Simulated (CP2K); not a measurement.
# C2H4BF2N (SMILES [H]/N=C\CB(F)F), step by step

Wanted: a structure relaxation (MNDO), then vibrational wavenumbers of C2H4BF2N. 

The results are computed with CP2K 2026.2.

2 further runs of the same task are left out: 2 set aside as unsound or not needed.

## (1) Starting point

C2H4BF2N has 10 atoms, charge 0, and is taken as a singlet. As SMILES, `[H]/N=C\CB(F)F`. Geometry: relaxed at GFN2-xTB. This is one conformer, not always the lowest. The run starts from this shape.

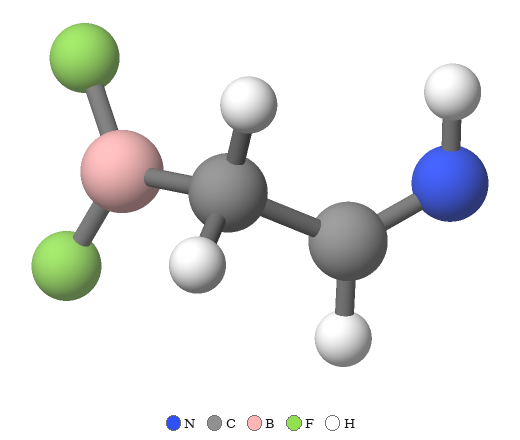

The structure, seen from a chosen angle (nitrogen blue, carbon grey, boron pink, fluorine green, hydrogen white).

## (2) A structure relaxation at MNDO (run 1)

job.inp reads:

```
&FORCE_EVAL
  METHOD Quickstep
  &DFT
    CHARGE 0
    MULTIPLICITY 1
    ! Quickstep
    &QS
      METHOD MNDO
      EPS_DEFAULT 1.0E-10
      &SE
        &COULOMB
          CUTOFF [angstrom] 50
          RC_RANGE [angstrom] 0
        &END COULOMB
        &EXCHANGE
          CUTOFF [angstrom] 50
          RC_RANGE [angstrom] 0
        &END EXCHANGE
      &END SE
    &END QS
    ! no periodic images
    &POISSON
      PERIODIC NONE
      POISSON_SOLVER ANALYTIC
    &END POISSON
    &SCF
      SCF_GUESS ATOMIC
      EPS_SCF 1.0E-07
      MAX_SCF 100
      ADDED_MOS 2
      &DIAGONALIZATION
        ALGORITHM STANDARD
      &END DIAGONALIZATION
      &MIXING
        METHOD DIRECT_P_MIXING
        ALPHA 0.4
      &END MIXING
    &END SCF
    ! extra output
    &PRINT
      &MOMENTS
        PERIODIC F
        REFERENCE COM
        MAX_MOMENT 1
      &END MOMENTS
      &MULLIKEN OFF
      &END MULLIKEN
      &HIRSHFELD OFF
      &END HIRSHFELD
    &END PRINT
  &END DFT
  &SUBSYS
    &CELL
      ABC [angstrom] 11 12 11
      PERIODIC NONE
    &END CELL
    &COORD
      UNIT bohr
      N      0.5766877    -3.8208939    -0.6892209
      C     -0.5057285    -2.0214589     0.3854285
      C      0.5548236     0.5703571     0.9802954
      B     -0.7025435     2.5980900    -0.8145475
      F      0.5226227     3.6994223    -2.6775152
      F     -3.0887762     3.2687349    -0.6190743
      H      2.3969097    -3.5019271    -1.2326495
      H     -2.4516362    -2.3211695     0.9627588
      H      2.6045717     0.5453561     0.7576479
      H      0.0930690     0.9834702     2.9468956
    &END COORD
    &TOPOLOGY
      &CENTER_COORDINATES
      &END CENTER_COORDINATES
    &END TOPOLOGY
  &END SUBSYS
&END FORCE_EVAL

&MOTION
  &GEO_OPT
    OPTIMIZER BFGS
    MAX_ITER 100
    MAX_FORCE 1.0E-04
    RMS_FORCE 6.7E-05
  &END GEO_OPT
  &PRINT
    &TRAJECTORY
      &EACH
        GEO_OPT 1
      &END EACH
    &END TRAJECTORY
    &FORCES ON
      &EACH
        GEO_OPT 1
      &END EACH
    &END FORCES
    &RESTART OFF
    &END RESTART
    &RESTART_HISTORY OFF
    &END RESTART_HISTORY
  &END PRINT
&END MOTION

&GLOBAL
  PROJECT_NAME job
  RUN_TYPE GEO_OPT
  PRINT_LEVEL LOW
&END GLOBAL
```

Run with:

```
$ OMP_NUM_THREADS=1 cp2k.psmp -i job.inp > job.out 2>&1
```

The log of the run:

```text
CP2K| version string:                                       CP2K version 2026.2
[...]
 GLOBAL| Method name                                                        CP2K
[...]
 GLOBAL| Run type                                                        GEO_OPT
[...]
                             - Atoms:                                         10
[...]
                             - Spherical basis functions:                     28
[...]
 Number of electrons:                                                         34
[...]
     1 P_Mix/Diag. 0.40E+00    0.0     0.83274819       -48.4501910609 -4.85E+01
[...]
  *** SCF run converged in    22 steps ***
[...]
 ENERGY| Total FORCE_EVAL ( QS ) energy [hartree]            -57.043751146373808
[...]
 OPT| Step number                                                              0
[...]
 OPT| Total energy [hartree]                                      -57.0437511464
[...]
 OPT| Step number                                                             36
[...]
 OPT| Total energy [hartree]                                      -57.0488609023
[...]
 OPT| Step number                                                             37
[...]
 OPT| Total energy [hartree]                                      -57.0488609039
[...]
 ***                    GEOMETRY OPTIMIZATION COMPLETED                      ***
[...]
    10 DIIS/Diag.  0.57E-07    0.0     0.00000006       -57.0488609039 -2.06E-13
  *** SCF run converged in    10 steps ***
  Core-core repulsion energy [eV]:                           2725.17652592717604
  Core Hamiltonian energy [eV]:                             -2550.88387183143186
  Two-electron integral energy [eV]:                        -3453.34221345949845
  Electronic energy [eV]:                                   -4277.55497856118109
  Total energy [eV]:                                        -1552.37845263400504
  Atomic reference energy [eV]:                              1545.15738449119999
  Heat of formation [kcal/mol]:                              -166.52180049805054
[...]
 SE_DIPOLE| Moment [Debye]         -0.93653094      -0.56064914      -1.61181354
 SE_DIPOLE| Derivative [a.u.]       0.00000000       0.00000000       0.00000000
 ENERGY| Total FORCE_EVAL ( QS ) energy [hartree]            -57.048860903852045
[...]
```

Run time: 2.1 s. Hardware: 1 thread of AMD EPYC 7R43 (Zen 3), shared host; peak memory 0.18 GiB.

Steps, from the record of the run:

```
step  energy from the first frame kept (eV)  largest force (eV/Å)
   1                                 0.0000                0.4963
   3                                -0.0162                0.1378
   5                                -0.0227                0.1307
   7                                -0.0249                0.0296
   9                                -0.0252                0.0164
  11                                -0.0253                0.0086
  13                                -0.0254                0.0100
  15                                -0.0256                0.0310
  17                                -0.0262                0.0829
  19                                -0.0266                0.0365
  21                                -0.0267                0.0116
  23                                -0.0267                0.0066
  25                                -0.0267                0.0048
  27                                -0.0267                0.0116
  29                                -0.0268                0.0293
  31                                -0.0263                0.2377
  33                                -0.0270                0.0296
  35                                -0.0270                0.0046
  37                                -0.0270                0.0012
  38                                -0.0270                0.0012
```

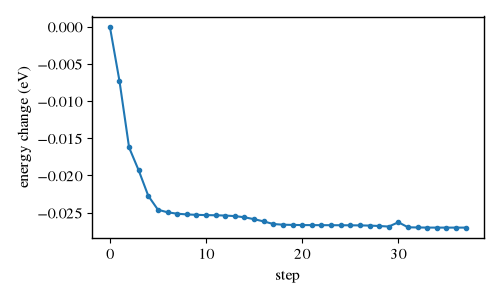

Energy along the run.

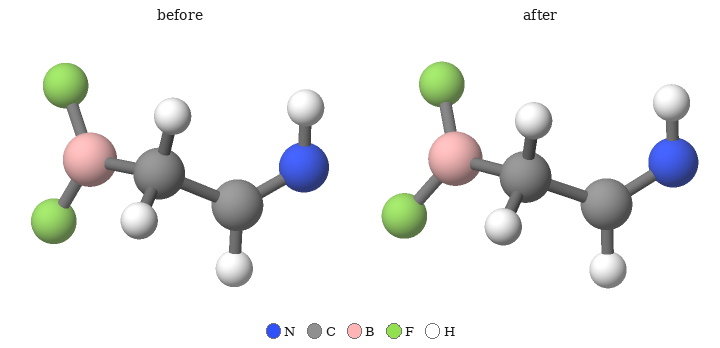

Before and after, at one scale.

After the run. Bond lengths: N1–C2 1.285 Å, C2–C3 1.513 Å, C3–B4 1.595 Å, B4–F5 1.320 Å, B4–F6 1.320 Å, N1–H7 1.005 Å, C2–H8 1.103 Å, C3–H9 1.113 Å, C3–H10 1.114 Å. Some angles: N1–C2–C3 129.2°, C2–C3–B4 112.8°, C3–B4–F5 123.2°, C3–B4–F6 123.4°, F5–B4–F6 113.4°, N1–C2–H8 116.3°, C3–C2–H8 114.5°, C2–N1–H7 115.9°, C2–C3–H9 111.7°, C2–C3–H10 108.7°.

## (3) The harmonic vibrations at MNDO (run 2)

job.inp reads:

```
&GLOBAL
  PROJECT job
  RUN_TYPE VIBRATIONAL_ANALYSIS
  PRINT_LEVEL LOW
&END
&VIBRATIONAL_ANALYSIS
  DX 0.01
  INTENSITIES T
  NPROC_REP 1
  ! extra output
  &PRINT
    &PROGRAM_RUN_INFO ON
    &END
  &END
&END
&FORCE_EVAL
  METHOD QUICKSTEP
  &DFT
    &QS
      METHOD MNDO
      EPS_DEFAULT 1.0E-10
      &SE
        &COULOMB
          CUTOFF [angstrom] 50
          RC_RANGE [angstrom] 0
        &END
        &EXCHANGE
          CUTOFF [angstrom] 50
          RC_RANGE [angstrom] 0
        &END
      &END
    &END
    &POISSON
      PERIODIC NONE
      POISSON_SOLVER ANALYTIC
    &END
    ! SCF settings
    &SCF
      SCF_GUESS ATOMIC
      EPS_SCF 1.0E-08
      MAX_SCF 100
      ADDED_MOS 2
      &DIAGONALIZATION
        ALGORITHM STANDARD
      &END
      &MIXING
        METHOD DIRECT_P_MIXING
        ALPHA 0.4
      &END
    &END
    ! extra output
    &PRINT
      &MOMENTS
        PERIODIC F
        REFERENCE COM
        MAX_MOMENT 1
      &END
      &MULLIKEN OFF
      &END
      &HIRSHFELD OFF
      &END
    &END
  &END
  &SUBSYS
    &CELL
      ABC 10.9 12.1 11.1
      PERIODIC NONE
    &END
    &COORD
      UNIT bohr
      N     11.3452788     7.5090913     9.4873039
      C     10.1734691     9.2957952    10.6426484
      C     11.0700119    11.9394011    11.2606947
      B      9.9243295    14.0222270     9.4079694
      F     11.0772722    14.7865419     7.3320164
      F      7.7520440    15.1778248     9.8162315
      H     13.0943640     7.9261690     8.8743296
      H      8.2549738     8.8511257    11.3237378
      H     13.1680085    12.0801839    11.2110799
      H     10.4961927    12.4025825    13.2320248
    &END
    &TOPOLOGY
      &CENTER_COORDINATES
      &END
    &END
  &END
&END
```

Run with:

```
$ OMP_NUM_THREADS=1 cp2k.psmp -i job.inp > job.out 2>&1
```

The log of the run:

```text
CP2K| version string:                                       CP2K version 2026.2
[...]
 GLOBAL| Method name                                                        CP2K
[...]
 GLOBAL| Run type                                           VIBRATIONAL_ANALYSIS
[...]
                             - Atoms:                                         10
[...]
                             - Spherical basis functions:                     28
[...]
  Dipole moment [Debye]
    X=   -0.00033016 Y=   -0.00045061 Z=    0.00048370     Total=     0.00073894
 VIB|
[...]
 VIB|Frequency (cm^-1)  1.9985225580E+01    5.9259469681E+01    2.1781233600E+02
 VIB|IR int (KM/Mole)   1.5937690399E+00    6.4048672128E-01    4.8579038684E+00
[...]
 VIB|Frequency (cm^-1)  1.7312491015E+03    1.9304021255E+03    3.2318119976E+03
 VIB|IR int (KM/Mole)   3.5738137545E+02    3.9567270826E+01    5.2474499650E-01
[...]
 VIB|Frequency (cm^-1)  3.2899725029E+03    3.3311854377E+03    3.5530244912E+03
 VIB|IR int (KM/Mole)   6.5052931087E-01    2.4872688426E+00    2.2958283057E+00
[...]
```

Wall time 3.6 s (1 thread of AMD EPYC 7R43 (Zen 3), shared host); peak memory 0.18 GiB.

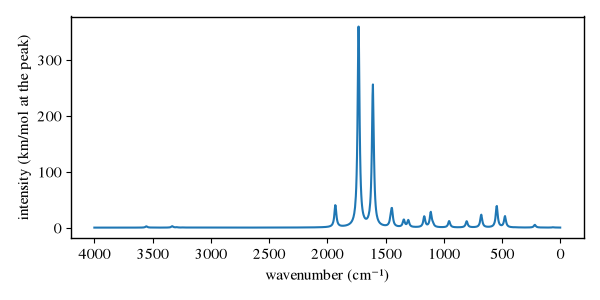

Harmonic infrared spectrum, unscaled, lines broadened by 10 cm⁻¹.

## (4) Results

```
                                quantity            value
    run 1, MNDO: total energy at the end     -57.04886 Eh
              run 1, MNDO: dipole moment           1.95 D
          run 1, MNDO: heat of formation  -166.5 kcal/mol
 run 2, MNDO: lowest harmonic wavenumber          20 cm⁻¹
run 2, MNDO: highest harmonic wavenumber        3553 cm⁻¹
          run 2, MNDO: zero-point energy     195.4 kJ/mol
```

**Reading.** The optimisation (run 1, MNDO) took 37 steps. All 24 modes (run 2, MNDO) are real, though the softest (20 cm⁻¹) is within numerical noise.
